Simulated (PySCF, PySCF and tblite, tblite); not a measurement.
# C₆H₆O₂: conformers and averaged spectra, part 2 of 2

PySCF and tblite. Atoms count from 0.

### 5 Shieldings, conformer 3: PBE0/pcSseg-1

What the job is given:

```
{"job": {"xc": "PBE0", "basis": "pcSseg-1", "kind": "nmr", "pop": false}, "charge": 0, "multiplicity": 1}
C      2.228494    -1.543224     0.085970
C      1.576304    -0.602485    -0.260816
C      0.734419     0.514923    -0.647134
C     -0.389851     0.688167     0.337763
C     -0.637580     1.797170     1.014952
O     -1.183415    -0.432772     0.603533
C     -1.630534    -1.215235    -0.364796
O     -1.513466    -1.071913    -1.544767
H      2.825751    -2.357005     0.370417
H      1.326234     1.431411    -0.681957
H      0.325351     0.314595    -1.642975
H     -1.456956     1.854399     1.708807
H     -0.027661     2.672477     0.893410
H     -2.177769    -2.050980     0.105427
```

Standard output:

```text
coarse grid: 12408 points
cycle   1  E = -381.8841890850  dE =  1.432e+00  |g| = 9.090e-01  |ddm| = 3.589e+00
cycle   2  E = -381.5443535321  dE =  3.398e-01  |g| = 1.617e+00  |ddm| = 1.595e+00
cycle   3  E = -382.0295009562  dE = -4.851e-01  |g| = 2.965e-01  |ddm| = 1.105e+00
cycle   4  E = -382.0455273256  dE = -1.603e-02  |g| = 8.983e-02  |ddm| = 2.582e-01
cycle   5  E = -382.0467884455  dE = -1.261e-03  |g| = 2.278e-02  |ddm| = 5.727e-02
cycle   6  E = -382.0468968463  dE = -1.084e-04  |g| = 5.431e-03  |ddm| = 2.104e-02
cycle   7  E = -382.0469011509  dE = -4.305e-06  |g| = 3.507e-03  |ddm| = 5.769e-03
cycle   8  E = -382.0469039900  dE = -2.839e-06  |g| = 6.160e-04  |ddm| = 2.704e-03
final grid: 121896 points
cycle   9  E = -382.1175188128  dE = -2.551e-05  |g| = 1.240e-02  |ddm| = 3.715e-02
cycle  10  E = -382.1174844119  dE =  3.440e-05  |g| = 1.863e-02  |ddm| = 1.845e-02
cycle  11  E = -382.1175464661  dE = -6.205e-05  |g| = 2.414e-03  |ddm| = 1.111e-02
cycle  12  E = -382.1175476191  dE = -1.153e-06  |g| = 5.801e-04  |ddm| = 1.696e-03
cycle  13  E = -382.1175476870  dE = -6.791e-08  |g| = 1.296e-04  |ddm| = 5.140e-04
cycle  14  E = -382.1175476902  dE = -3.224e-09  |g| = 6.214e-05  |ddm| = 1.463e-04
cycle  15  E = -382.1175476910  dE = -7.981e-10  |g| = 1.868e-05  |ddm| = 5.346e-05
converged SCF energy = -382.1175476910

GIAO shielding tensors (ppm)
atom      isotropic    diamagn.    paramagn.     s11        s22        s33       span
  0 C      109.298     257.141    -147.843     32.615     40.887    254.392    221.777
  1 C      103.151     266.525    -163.374      6.642      8.218    294.592    287.949
  2 C      160.280     246.829     -86.548    145.494    158.764    176.584     31.090
  3 C       23.895     257.046    -233.151    -90.449     66.540     95.595    186.044
  4 C       78.904     253.494    -174.589    -20.690    104.020    153.383    174.072
  5 O       78.484     401.682    -323.199    -68.347    116.490    187.307    255.654
  6 C       24.390     246.365    -221.975    -82.195     74.273     81.091    163.286
  7 O     -113.825     401.721    -515.546   -392.112   -233.219    283.855    675.968
  8 H       30.271      34.198      -3.926     24.923     25.262     40.628     15.706
  9 H       28.661      28.953      -0.292     24.145     28.080     33.758      9.613
 10 H       26.830      28.315      -1.485     23.340     25.253     31.897      8.557
 11 H       26.597      29.899      -3.302     23.590     24.953     31.248      7.658
 12 H       26.784      30.661      -3.877     24.198     25.451     30.702      6.504
 13 H       23.642      26.693      -3.051     19.328     23.566     28.031      8.703
```

Run time: 13 s. Hardware: 1 thread of Intel Xeon 6975P-C, shared host.

Key values: HOMO -7.70 eV, LUMO -0.58 eV; dipole 1.70 D.

### 6 Couplings, conformer 1: B3LYP/6-31G*+pcJ-1

What the job is given:

```
{"job": {"xc": "B3LYP", "basis": {"default": "6-31G*", "H": "pcJ-1"}, "nuclei": ["H", "F", "P", "Si", "B"], "kind": "j"}, "charge": 0, "multiplicity": 1}
C     -0.172999    -2.710476     0.943422
C     -0.662778    -1.623765     0.845228
C     -1.215619    -0.288278     0.704110
C     -0.322703     0.541003    -0.184776
C     -0.573361     0.815908    -1.453443
O      0.789427     0.978608     0.533104
C      1.934450     1.330647    -0.029347
O      2.225538     1.348255    -1.186452
H      0.237604    -3.670876     1.038401
H     -2.216371    -0.350913     0.273652
H     -1.273841     0.177048     1.691928
H      0.090835     1.397542    -2.064792
H     -1.466654     0.439543    -1.918130
H      2.625793     1.615282     0.784930
```

Standard output:

```text
coarse grid: 12408 points
cycle   1  E = -382.4620261734  dE =  1.421e+00  |g| = 9.714e-01  |ddm| = 3.884e+00
cycle   2  E = -381.9464002393  dE =  5.156e-01  |g| = 1.866e+00  |ddm| = 2.088e+00
cycle   3  E = -382.6283504494  dE = -6.820e-01  |g| = 3.797e-01  |ddm| = 1.583e+00
cycle   4  E = -382.6563918095  dE = -2.804e-02  |g| = 1.136e-01  |ddm| = 3.630e-01
cycle   5  E = -382.6584517000  dE = -2.060e-03  |g| = 3.932e-02  |ddm| = 9.141e-02
cycle   6  E = -382.6587253689  dE = -2.737e-04  |g| = 1.837e-02  |ddm| = 3.963e-02
cycle   7  E = -382.6588090652  dE = -8.370e-05  |g| = 4.312e-03  |ddm| = 1.709e-02
cycle   8  E = -382.6588129149  dE = -3.850e-06  |g| = 1.438e-03  |ddm| = 4.392e-03
final grid: 121896 points
cycle   9  E = -382.5938975246  dE = -2.955e-05  |g| = 6.319e-03  |ddm| = 3.005e-02
cycle  10  E = -382.5938859883  dE =  1.154e-05  |g| = 9.543e-03  |ddm| = 1.244e-02
cycle  11  E = -382.5939063221  dE = -2.033e-05  |g| = 2.477e-03  |ddm| = 8.392e-03
cycle  12  E = -382.5939077253  dE = -1.403e-06  |g| = 5.108e-04  |ddm| = 2.097e-03
cycle  13  E = -382.5939077827  dE = -5.737e-08  |g| = 1.432e-04  |ddm| = 5.349e-04
cycle  14  E = -382.5939077870  dE = -4.364e-09  |g| = 4.883e-05  |ddm| = 1.495e-04
cycle  15  E = -382.5939077876  dE = -5.518e-10  |g| = 1.046e-05  |ddm| = 4.824e-05
converged SCF energy = -382.5939077876

Indirect spin-spin couplings (Hz)
  i      j    bonds     total        FC       PSO       DSO        SD
  8 H    9 H    4     -4.425    -3.879     1.015    -1.560         -
  8 H   10 H    4     -4.354    -3.819     1.010    -1.545         -
  8 H   11 H    6     -0.431    -0.110     0.517    -0.839         -
  8 H   12 H    6     -0.310    -0.019     0.410    -0.700         -
  8 H   13 H    7     -0.191    -0.004     0.315    -0.502         -
  9 H   10 H    2    -16.876   -16.577     1.916    -2.215         -
  9 H   12 H    4      0.464    -0.037    -1.124     1.625         -
  9 H   13 H    5      0.168     0.599     1.019    -1.450         -
 10 H   11 H    4     -0.623    -0.050     1.165    -1.737         -
 10 H   12 H    4     -1.122    -0.690     0.982    -1.414         -
 11 H   12 H    2     -4.584    -4.001     2.650    -3.233         -
 11 H   13 H    5      0.375     0.965     0.968    -1.558         -
 12 H   13 H    5      0.917     1.560     1.152    -1.796         -
```

Wall time 14 s (1 thread of Intel Xeon 6975P-C, shared host).

In short: HOMO -6.99 eV, LUMO -0.48 eV; dipole 1.90 D.

### 7 Couplings, conformer 2: B3LYP/6-31G*+pcJ-1

What the job is given:

```
{"job": {"xc": "B3LYP", "basis": {"default": "6-31G*", "H": "pcJ-1"}, "nuclei": ["H", "F", "P", "Si", "B"], "kind": "j"}, "charge": 0, "multiplicity": 1}
C      3.046942    -0.189331    -0.071170
C      1.894132     0.000566    -0.328065
C      0.509166     0.245672    -0.671738
C     -0.427667     0.006068     0.479316
C     -0.116345    -0.586654     1.619950
O     -1.730763     0.506150     0.342114
C     -2.413746     0.399822    -0.784592
O     -2.083163    -0.122844    -1.807016
H      4.056773    -0.359022     0.155785
H      0.400585     1.282340    -1.011137
H      0.226108    -0.401762    -1.509567
H     -0.847813    -0.717866     2.396599
H      0.879778    -0.946458     1.794890
H     -3.394665     0.882846    -0.627535
```

Standard output:

```text
coarse grid: 12408 points
cycle   1  E = -382.4642107265  dE =  1.420e+00  |g| = 9.766e-01  |ddm| = 4.018e+00
cycle   2  E = -381.9791205255  dE =  4.851e-01  |g| = 1.833e+00  |ddm| = 2.130e+00
cycle   3  E = -382.6327112901  dE = -6.536e-01  |g| = 3.667e-01  |ddm| = 1.591e+00
cycle   4  E = -382.6586271192  dE = -2.592e-02  |g| = 1.085e-01  |ddm| = 3.506e-01
cycle   5  E = -382.6606076795  dE = -1.981e-03  |g| = 2.856e-02  |ddm| = 8.357e-02
cycle   6  E = -382.6607985533  dE = -1.909e-04  |g| = 4.999e-03  |ddm| = 2.721e-02
cycle   7  E = -382.6608023891  dE = -3.836e-06  |g| = 3.159e-03  |ddm| = 6.229e-03
final grid: 121896 points
cycle   8  E = -382.5959205559  dE = -2.097e-05  |g| = 9.032e-03  |ddm| = 3.077e-02
cycle   9  E = -382.5958605388  dE =  6.002e-05  |g| = 1.822e-02  |ddm| = 2.127e-02
cycle  10  E = -382.5959390980  dE = -7.856e-05  |g| = 2.605e-03  |ddm| = 1.508e-02
cycle  11  E = -382.5959408140  dE = -1.716e-06  |g| = 4.463e-04  |ddm| = 2.555e-03
cycle  12  E = -382.5959408513  dE = -3.726e-08  |g| = 1.672e-04  |ddm| = 4.713e-04
cycle  13  E = -382.5959408556  dE = -4.357e-09  |g| = 8.057e-05  |ddm| = 1.656e-04
cycle  14  E = -382.5959408569  dE = -1.282e-09  |g| = 2.239e-05  |ddm| = 6.849e-05
cycle  15  E = -382.5959408570  dE = -9.572e-11  |g| = 5.807e-06  |ddm| = 2.179e-05
converged SCF energy = -382.5959408570

Indirect spin-spin couplings (Hz)
  i      j    bonds     total        FC       PSO       DSO        SD
  8 H    9 H    4     -4.389    -3.854     0.955    -1.490         -
  8 H   10 H    4     -4.380    -3.865     0.948    -1.463         -
  8 H   11 H    6     -0.379    -0.026     0.599    -0.952         -
  8 H   12 H    6     -0.176    -0.028    -0.113    -0.034         -
  8 H   13 H    7     -0.276     0.022     0.559    -0.857         -
  9 H   10 H    2    -22.889   -22.866     1.602    -1.626         -
  9 H   11 H    4     -1.587    -1.000     1.149    -1.736         -
  9 H   12 H    4     -2.137    -1.672     0.959    -1.423         -
 10 H   11 H    4     -3.837    -3.271     1.062    -1.628         -
 10 H   12 H    4     -3.520    -3.231     0.596    -0.886         -
 10 H   13 H    5     -0.471     0.073     1.031    -1.575         -
 11 H   12 H    2     -3.469    -2.816     2.760    -3.413         -
 11 H   13 H    5      0.395     0.641     0.546    -0.792         -
 12 H   13 H    5      0.919     1.419     1.026    -1.526         -
```

It took 14 s on 1 thread of Intel Xeon 6975P-C, shared host.

This run: HOMO -7.04 eV, LUMO -0.43 eV; dipole 1.42 D.

### 8 Couplings, conformer 3: B3LYP/6-31G*+pcJ-1

What the job is given:

```
{"job": {"xc": "B3LYP", "basis": {"default": "6-31G*", "H": "pcJ-1"}, "nuclei": ["H", "F", "P", "Si", "B"], "kind": "j"}, "charge": 0, "multiplicity": 1}
C      2.228494    -1.543224     0.085970
C      1.576304    -0.602485    -0.260816
C      0.734419     0.514923    -0.647134
C     -0.389851     0.688167     0.337763
C     -0.637580     1.797170     1.014952
O     -1.183415    -0.432772     0.603533
C     -1.630534    -1.215235    -0.364796
O     -1.513466    -1.071913    -1.544767
H      2.825751    -2.357005     0.370417
H      1.326234     1.431411    -0.681957
H      0.325351     0.314595    -1.642975
H     -1.456956     1.854399     1.708807
H     -0.027661     2.672477     0.893410
H     -2.177769    -2.050980     0.105427
```

Standard output:

```text
coarse grid: 12408 points
cycle   1  E = -382.4652816021  dE =  1.418e+00  |g| = 9.727e-01  |ddm| = 3.883e+00
cycle   2  E = -381.9955201454  dE =  4.698e-01  |g| = 1.814e+00  |ddm| = 2.038e+00
cycle   3  E = -382.6320064463  dE = -6.365e-01  |g| = 3.641e-01  |ddm| = 1.514e+00
cycle   4  E = -382.6577412106  dE = -2.573e-02  |g| = 1.087e-01  |ddm| = 3.663e-01
cycle   5  E = -382.6597060497  dE = -1.965e-03  |g| = 2.981e-02  |ddm| = 8.533e-02
cycle   6  E = -382.6598989166  dE = -1.929e-04  |g| = 7.935e-03  |ddm| = 2.697e-02
cycle   7  E = -382.6599093811  dE = -1.046e-05  |g| = 4.933e-03  |ddm| = 9.465e-03
cycle   8  E = -382.6599151616  dE = -5.780e-06  |g| = 7.761e-04  |ddm| = 4.314e-03
final grid: 121896 points
cycle   9  E = -382.5951095133  dE = -3.180e-05  |g| = 5.880e-03  |ddm| = 3.230e-02
cycle  10  E = -382.5951029710  dE =  6.542e-06  |g| = 8.031e-03  |ddm| = 1.159e-02
cycle  11  E = -382.5951173353  dE = -1.436e-05  |g| = 2.345e-03  |ddm| = 7.456e-03
cycle  12  E = -382.5951185841  dE = -1.249e-06  |g| = 4.224e-04  |ddm| = 1.933e-03
cycle  13  E = -382.5951186213  dE = -3.720e-08  |g| = 1.427e-04  |ddm| = 4.694e-04
cycle  14  E = -382.5951186252  dE = -3.847e-09  |g| = 5.378e-05  |ddm| = 1.421e-04
cycle  15  E = -382.5951186258  dE = -6.158e-10  |g| = 1.552e-05  |ddm| = 5.260e-05
converged SCF energy = -382.5951186258

Indirect spin-spin couplings (Hz)
  i      j    bonds     total        FC       PSO       DSO        SD
  8 H    9 H    4     -4.304    -3.761     1.000    -1.543         -
  8 H   10 H    4     -4.573    -4.057     0.964    -1.480         -
  8 H   11 H    6     -0.460    -0.130     0.550    -0.880         -
  8 H   12 H    6     -0.356    -0.037     0.515    -0.833         -
  8 H   13 H    7     -0.173     0.003     0.282    -0.457         -
  9 H   10 H    2    -18.550   -18.354     1.777    -1.973         -
  9 H   11 H    4      0.551     1.155     1.019    -1.623         -
  9 H   12 H    4      0.641     0.116    -1.186     1.711         -
  9 H   13 H    5      0.207     0.774     1.219    -1.787         -
 10 H   11 H    4     -2.852    -2.295     1.091    -1.648         -
 10 H   12 H    4     -2.753    -2.470     0.671    -0.954         -
 10 H   13 H    5     -0.494     0.051     0.974    -1.520         -
 11 H   12 H    2     -3.489    -2.817     2.808    -3.480         -
 11 H   13 H    5      0.350     0.606     0.566    -0.822         -
 12 H   13 H    5      0.857     1.368     1.048    -1.559         -
```

It took 13 s on 1 thread of Intel Xeon 6975P-C, shared host.

This run: HOMO -7.14 eV, LUMO -0.43 eV; dipole 1.58 D.

### 9 Boltzmann average: properties at PBE0/pcSseg-1

What the job is given:

```
{"job": {"study": "conf", "smiles": "C#CCC(=C)OC=O", "search": {"seed": 3685, "n_embed": 150, "ff_keep": 22, "window": 3.0, "nmax": 10, "temps": [200, 250, 298.15, 350, 400], "t_ref": 298.15, "order": 0.0005}, "level": {"nmr": {"xc": "PBE0", "basis": "pcSseg-1"}, "j": {"xc": "B3LYP", "basis": {"default": "6-31G*", "H": "pcJ-1"}, "nuclei": ["H", "F", "P", "Si", "B"]}}, "kind": "conf"}, "charge": 0, "multiplicity": 1}
C      3.046942    -0.189331    -0.071170
C      1.894132     0.000566    -0.328065
C      0.509166     0.245672    -0.671738
C     -0.427667     0.006068     0.479316
C     -0.116345    -0.586654     1.619950
O     -1.730763     0.506150     0.342114
C     -2.413746     0.399822    -0.784592
O     -2.083163    -0.122844    -1.807016
H      4.056773    -0.359022     0.155785
H      0.400585     1.282340    -1.011137
H      0.226108    -0.401762    -1.509567
H     -0.847813    -0.717866     2.396599
H      0.879778    -0.946458     1.794890
H     -3.394665     0.882846    -0.627535
```

Standard output:

```text
conformer  sym    E(xTB)   E(DFT)   G(298.15 K)  weight  dipole/D
    1     C1      0.000    0.963    0.852   0.1235    1.971
    2     C1      0.176    0.000    0.000   0.5201    1.560
    3     C1      0.355    0.059    0.224   0.3564    1.702

mean shielding (ppm) by class
class atoms           200 K      250 K   298.15 K      350 K      400 K
  0 C  0            108.171    108.253    108.314    108.367    108.408
  1 C  1            103.076    103.042     103.01    102.981    102.956
  2 C  2            160.123    160.036    159.956    159.881    159.819
  3 C  3             24.163      24.32     24.462     24.597     24.709
  4 C  4             78.216     78.183     78.146     78.108     78.076
  5 O  5             74.539     74.929     75.239     75.511     75.727
  6 C  6             24.335     24.316     24.298     24.281     24.267
  7 O  7           -113.935   -114.205   -114.447   -114.675   -114.863
  8 H  8             30.119     30.125     30.129     30.132     30.135
  9 H  9,10          27.854     27.883     27.909     27.935     27.956
 10 H  11            26.356     26.328     26.301     26.274     26.251
 11 H  12            26.255     26.278     26.292     26.304     26.312
 12 H  13            23.686     23.675     23.666     23.658     23.651
```

The search (ETKDG and KDG, MMFF94s, GFN2-xTB) embedded 150 structures, kept 4 distinct ones after the force field and 3 after xTB; 3 were carried on (window 3.0 kcal/mol at the search's own energies). Energies: PBE0/pcSseg-1 with D3(BJ).

The conformers at 298 K:

| no. | group | mirror pair | ΔE xTB | ΔE DFT | ΔG | weight (%) | μ (D) | C1–C2–C3–O5 (°) | C2–C3–O5–C6 (°) | C3–O5–C6–O7 (°) | A, B, C (GHz) |
| --- | --- | --- | --- | --- | --- | --- | --- | --- | --- | --- | --- |
| 1 | C1 | yes | 0.00 | 0.96 | 0.85 | 12.3 | 1.97 | -78 | 157 | 0 | 3.70, 1.33, 1.17 |
| 2 | C1 | yes | 0.18 | 0.00 | 0.00 | 52.0 | 1.56 | 166 | 42 | 1 | 4.39, 1.28, 1.04 |
| 3 | C1 | yes | 0.35 | 0.06 | 0.22 | 35.6 | 1.70 | -53 | -45 | -4 | 2.48, 2.00, 1.36 |

Energies in kcal/mol. ΔG holds xTB vibrations and rotation, symmetry numbers and mirror pairs.

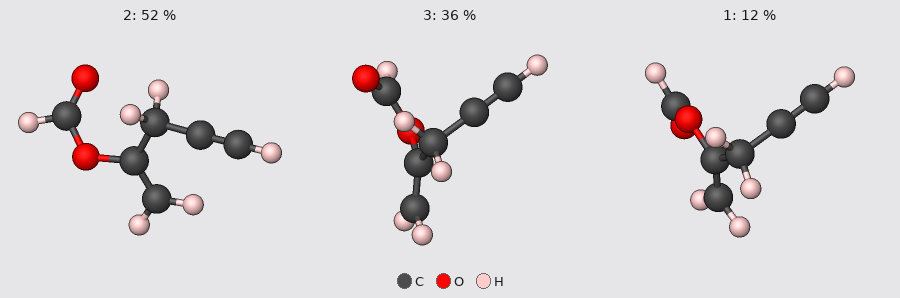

The conformers with their weights.

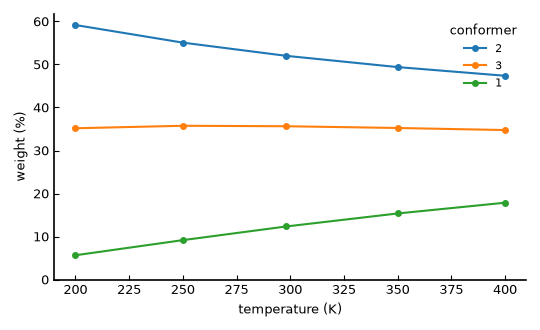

Weights against temperature.

How the weights hang on the way they are made:

| scheme | 2 | 3 | 1 | mean μ (D) |
| --- | --- | --- | --- | --- |
| DFT free energy | 52 | 36 | 12 | 1.66 |
| DFT energy, symmetry counted | 48 | 43 | 9 | 1.66 |
| DFT energy alone | 48 | 43 | 9 | 1.66 |
| xTB energy, symmetry counted | 32 | 24 | 44 | 1.77 |
| xTB free energy | 31 | 18 | 51 | 1.79 |
| lowest conformer only | 100 | 0 | 0 | 1.56 |
| equal weights | 33 | 33 | 33 | 1.74 |

Shifts against references run at the same level (¹⁷O H2O 336.1, ¹³C TMS 186.9, ¹H TMS 31.72 ppm of shielding), by class of atoms, at 298 K:

| atoms | environment | no. 2 | no. 3 | no. 1 | average |
| --- | --- | --- | --- | --- | --- |
| C6 | ester carbonyl carbon | 162.6 | 162.5 | 163.1 | 162.6 |
| C3 | alkene carbon bearing oxygen | 163.0 | 163.0 | 158.5 | 162.5 |
| C4 | β carbon of an enol-ether or enamine type C=C | 109.0 | 108.0 | 110.1 | 108.8 |
| C1 | alkyne carbon | 83.8 | 83.8 | 84.8 | 83.9 |
| C0 | terminal alkyne carbon | 79.5 | 77.6 | 77.5 | 78.6 |
| C2 | allylic sp3 CH2 | 26.7 | 26.6 | 29.2 | 27.0 |
| H13 | hydrogen on an ester carbonyl carbon | 7.98 | 8.07 | 8.27 | 8.05 |
| H12 | hydrogen on a β carbon of an enol-ether or enamine type C=C | 5.79 | 4.93 | 5.30 | 5.42 |
| H11 | hydrogen on a β carbon of an enol-ether or enamine type C=C | 5.42 | 5.12 | 6.27 | 5.42 |
| H9, H10 | hydrogen on an allylic sp3 CH2 | 3.88 | 3.97 | 3.05 | 3.81 |
| H8 | hydrogen on a terminal alkyne carbon | 1.69 | 1.45 | 1.55 | 1.59 |
| O7 | ester carbonyl oxygen | 449.4 | 449.9 | 457.0 | 450.5 |
| O5 | ester alkoxy oxygen | 264.6 | 257.6 | 254.6 | 260.8 |

Couplings (Hz, B3LYP/6-31G*+pcJ-1; one pair named for each class), from conformers that hold 100 % of the weight:

| pair | bonds | no. 2 | no. 3 | no. 1 | average |
| --- | --- | --- | --- | --- | --- |
| H9–H10 | 2 | -22.9 | -18.6 | -16.9 | -20.6 |
| H11–H12 | 2 | -3.5 | -3.5 | -4.6 | -3.6 |
| H8–H9 | 4 | -4.4 | -4.4 | -4.4 | -4.4 |
| H9–H12 | 4 | -2.8 | -1.1 | -0.3 | -1.9 |
| H9–H11 | 4 | -2.7 | -1.1 | -0.3 | -1.9 |

Effective distances for nuclear Overhauser effects, ⟨r⁻⁶⟩^(−1/6) over all pairs of two classes (Å): H11···H12 1.84; H9···H12 2.93; H9···H11 3.98; H8···H12 4.00; H9···H13 4.04; H11···H13 4.19.

### 10 What came out

What follows sums up all 2 parts.

| quantity | value |
| --- | --- |
| conformers | 3; the first in weight is no. 2 (C1), 52 % at 298 K |
| root-mean-square dipole | 1.67 D |
| averaged ¹³C shifts (PBE0/pcSseg-1) | 162.6, 162.5, 108.8, 83.9, 78.6, 27.0 ppm |
| averaged ¹H shifts (PBE0/pcSseg-1) | 8.05, 5.42, 5.42, 3.81, 1.59 ppm |

In words: At 298 K conformer 2 holds 52 % of the ensemble (59 % at 200 K, 47 % at 400 K). xTB puts no. 1 lowest, DFT no. 2. Among conformers over 5 %, H11 differs by 1.15 ppm, while the average moves by 0.11 ppm from 200 to 400 K.
